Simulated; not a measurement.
# GeS and GeSe: how the bands change down the column

GeS and GeSe in single layers of one structure, both from a PBE calculation by the program. They differ in one element alone, S and Se, which stand in one column of the periodic table. Each panel has its zero at its own valence-band top.

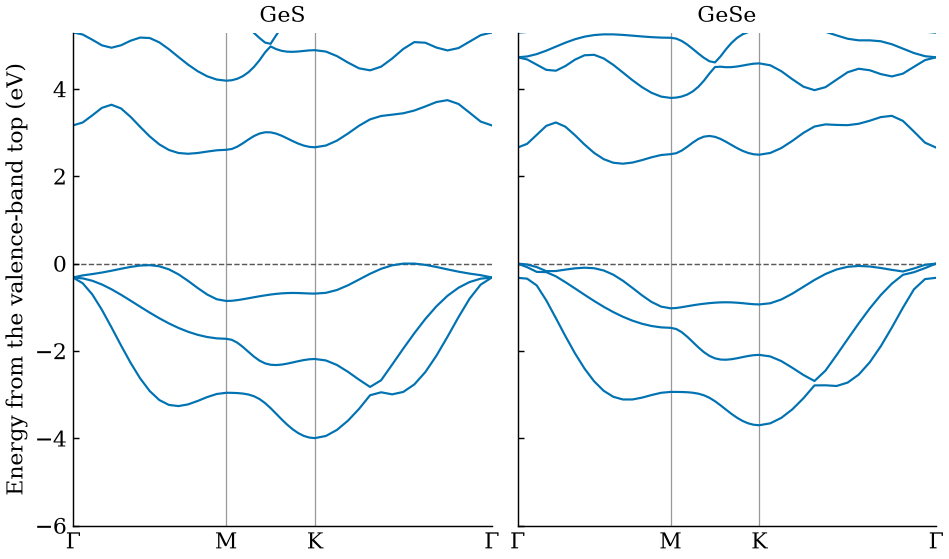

| compound | a (Å) | gap on the path (eV) | kind | valence top | conduction bottom |
| --- | --- | --- | --- | --- | --- |
| GeS | 3.47 | 2.51 | indirect | between Γ and K (about 44 % of the way from Γ) | between M and Γ (about 25 % of the way from M) |
| GeSe | 3.63 | 2.29 | indirect | Γ | between M and Γ (about 31 % of the way from M) |

From GeS to GeSe the gap falls, from 2.51 to 2.29 eV. Both gaps are indirect on this path. Spin–orbit coupling is left out, which matters most for the heaviest of them.

Measured cost of the runs behind these results (SCF, bands and DOS, PBE-D3(BJ), 2 atoms, k-mesh 18×18×1, cutoff 420 eV), on shared hosts:

| formula | hardware | wall time |
| --- | --- | --- |
| GeS | 2 threads of Arm Neoverse V1 | 10 s |
| GeSe | 2 threads of Intel Xeon Platinum 8559C (Emerald Rapids) | 6.6 s |
